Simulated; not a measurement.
# WS$_{2}$: single-point calculation

WS$_{2}$ (slab, 3 atoms in the cell), set up with DFT, PBE, dispersion d3bj, plane waves, PAW, Ueff = 4 eV on W f.

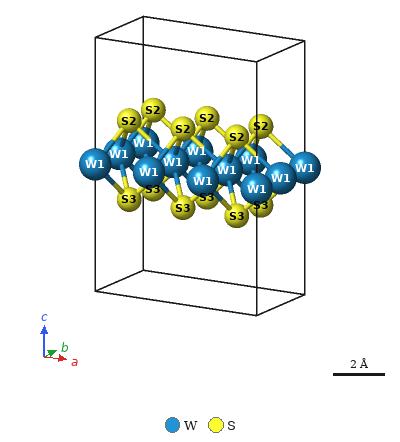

Figure 1. The structure (ball-and-stick view of the 3 × 2 repeat of the cell, with the vacuum cut short, seen slightly off an axis; atoms are numbered from 1 in the order of the input).

## The input
```yaml
crystal:
  lattice:
    - [3.1594832942, 0.0, 0.0]
    - [-1.5797416471, 2.7361927956, 0.0]
    - [0.0, 0.0, 32.0]
  atoms:
    - { symbol: W, position: [0.0, 0.0, 0.5] }
    - { symbol: S, position: [0.3333333333, 0.6666666667, 0.5492465701] }
    - { symbol: S, position: [0.3333333333, 0.6666666667, 0.4507534299] }
  periodic: [true, true, false]
basis:
  ecutwfc: 420
kpoints:
  mp_grid: { grid: [12, 12, 1] }
hamiltonian:
  xc: pbe
  dispersion: d3bj
  hubbard: { sites: [{ species: W, l: f, u_eff: 4.0 }] }
scf:
  occupations: { method: gaussian, width: 0.02 }
  max_iter: 60
output:
  forces: true
  eigenvalues: true
  stress: true
efield:
  axis: 3
  amplitude: 0.35
```

Run on 1 thread of Intel Xeon (Granite Rapids), 32 GiB of memory available, shared host.

Launched with:
```bash
dft run input.yaml --threads 1 --pin off --max-ram 2560MiB --backend cpu --events-out ev --progress --plain --runs-dir out
```

## Log
```
Error: inconsistent input (hamiltonian.hubbard.sites[].l, hamiltonian.hubbard.sites[].shell): hamiltonian.hubbard: the W pseudopotential carries no l=3 pseudo-atomic shell — pick an l its table provides
```

## Outcome

| quantity | value |
| --- | --- |
| outcome | refused by the program |

This input holds a deliberate fault: a U on a shell that isn't there (`hamiltonian.hubbard`). The program refused the input: “inconsistent input (hamiltonian.hubbard.sites[].l, hamiltonian.hubbard.sites[].shell): hamiltonian.hubbard: the W pseudopotential carries no l=3 pseudo-atomic shell — pick an l its table provides”

The run behind this (3 atoms in its input) lasted 0.08 s of wall time on one thread of Intel Xeon 6975P-C (Granite Rapids). The machine was shared with other jobs. The program was a development build.
